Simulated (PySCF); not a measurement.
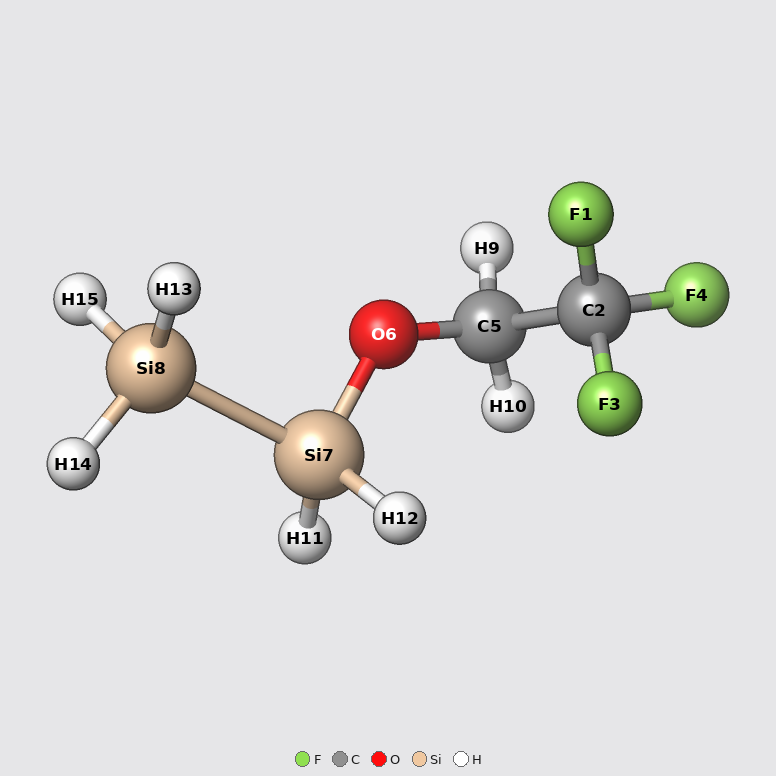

The computed structure is the end point of a GFN2-xTB optimisation. No frequency run is at hand to confirm it as a minimum. Electric field gradients from the ground-state density, PBE0/pcSseg-1 (PySCF 2.14.0), non-relativistic apart from any core potentials.

Give the largest field-gradient component, the quadrupole coupling constant and the asymmetry for 17O at O6 (Q = −25.6 mb).

```csv
atom,V_zz (a.u.),e²qQ/h (MHz),η
O6,1.809,−10.88,0.30
```

The geometry is semi-empirical. Around Si such bond lengths and angles can be off by a tenth of an ångström or more and by several degrees, and values that hang on the shape move with them.

Timing: the PBE0/pcSseg-1 NMR shielding run behind this (15 atoms in its input) needed 48 s on one thread of Arm Neoverse N1, with a peak memory of 0.82 GiB. The host was shared with other jobs.
